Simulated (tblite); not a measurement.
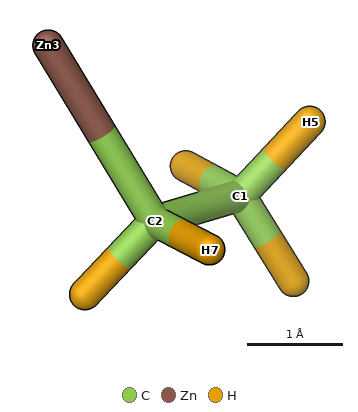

The structure (stick view, seen at a tilt; atoms are numbered from 1 in the order of the input). Sticks mark near contacts.

## Single-point calculation of C2H5Zn

C2H5Zn, multiplicity 2, SMILES C[CH2][Zn], computed with GFN1-xTB, R-SCC (tblite 0.8.0).

The geometry comes from this level: GFN2-xTB.

### Input file (xtb_job.py)
```python
# GFN1-xTB single point
import json
import numpy as np
from tblite.interface import Calculator
from tblite.interface import symbols_to_numbers

symbols = list(map(str, np.loadtxt("start.xyz", skiprows=2, usecols=0, dtype=str, ndmin=1)))
numbers = np.array(symbols_to_numbers(symbols))
positions = np.loadtxt("start.xyz", skiprows=2, usecols=(1, 2, 3), ndmin=2) / 0.529177210903

xtb = Calculator("GFN1-xTB", numbers, positions, charge=0, uhf=1)
xtb.set("accuracy", 3)
wfn = xtb.singlepoint()

print(f"Energy: {wfn.get('energy') * 2625.4996:.8f} kJ/mol")
eps = np.atleast_2d(wfn.get("orbital-energies")) * 27.211386
occ = np.atleast_2d(wfn.get("orbital-occupations"))
filled = occ.sum(axis=0) if eps.shape[0] == 1 else occ[0]
homo = np.nonzero(filled > 0.5)[0].max()
print("  MO   occupation   energy/eV")
for i in range(max(0, homo - 4), min(eps.shape[1], homo + 5)):
    print(f"{i + 1:4d} {filled[i]:10.4f} {eps[0, i]:12.4f}")
mu = wfn.get("dipole") * 2.541746
print(f"dipole: {np.linalg.norm(mu):.4f} D, components " + " ".join(f"{c:.4f}" for c in mu))
q = wfn.get("charges")
print("Charges:", " ".join(f"{s}{i + 1}={c:+.4f}" for i, (s, c) in enumerate(zip(symbols, q))))
out = {k: np.asarray(wfn.get(k)).tolist() for k in ("energy", "gradient", "charges", "dipole", "orbital-energies", "orbital-occupations")}
out.update(symbols=symbols, positions=(positions * 0.529177210903).tolist())
json.dump(out, open("results.json", "w"))
```

### File start.xyz
```
8
start geometry
C     -0.545130     0.546360    -0.257070
C      0.315060    -0.641160     0.116050
Zn     2.123640     0.045350     1.217880
H     -1.441200     0.226250    -0.799690
H     -0.005350     1.239760    -0.902540
H     -0.878230     1.088490     0.628380
H      0.654490    -1.176240    -0.770400
H     -0.223280    -1.328810     0.767390
```

Machine: 1 thread of Intel Xeon @ 2.50GHz (Skylake/Cascade Lake), 189 GiB of memory available, shared host.

Launch command:
```bash
python xtb_job.py
```

### What the program printed
```
------------------------------------------------------------
  cycle        total energy    energy error   density error
------------------------------------------------------------
      1     -7.669168394049  -7.7641085E+00   5.3659822E-01
      2     -7.673265155303  -4.0967613E-03   3.0651001E-01
      3     -7.673230712926   3.4442377E-05   3.5434352E-02
      4     -7.673312335888  -8.1622962E-05   6.3652632E-04
      5     -7.673312672939  -3.3705122E-07   1.0995082E-04
      6     -7.673312685578  -1.2639077E-08   1.4867472E-05
------------------------------------------------------------

 total:                                   0.006 sec
Energy: -20146.27938666 kJ/mol
  MO   occupation   energy/eV
   4     2.0000     -14.1006
   5     2.0000     -13.1921
   6     2.0000     -12.7781
   7     2.0000     -11.7175
   8     1.0000      -8.7017
   9     0.0000      -4.7402
  10     0.0000      -4.5791
  11     0.0000      -2.9064
  12     0.0000      -2.1100
dipole: 0.2147 D, components -0.1706 0.0972 -0.0870
Charges: C1=-0.0633 C2=-0.1509 Zn3=+0.0797 H4=+0.0296 H5=+0.0237 H6=+0.0237 H7=+0.0287 H8=+0.0288
```

### Summary

```json
{"quantity": "outcome", "value": "converged"}
{"quantity": "total energy", "value": "−7.673313 hartree"}
{"quantity": "basis functions", "value": "22"}
{"quantity": "largest force", "value": "1.034 eV/Å"}
{"quantity": "dipole moment", "value": "0.21 D"}
{"quantity": "peak memory", "value": "0.11 GiB"}
```

### Notes

Settings chosen away from the usual ones: accuracy. The record of the run, not the program, notes: no spin polarisation.

The tblite run behind this (8 atoms in its input) took 0.41 s (wall time) on one thread of Intel Xeon at 2.5 GHz (Skylake/Cascade Lake). The machine was shared with other jobs, which can slow a run.
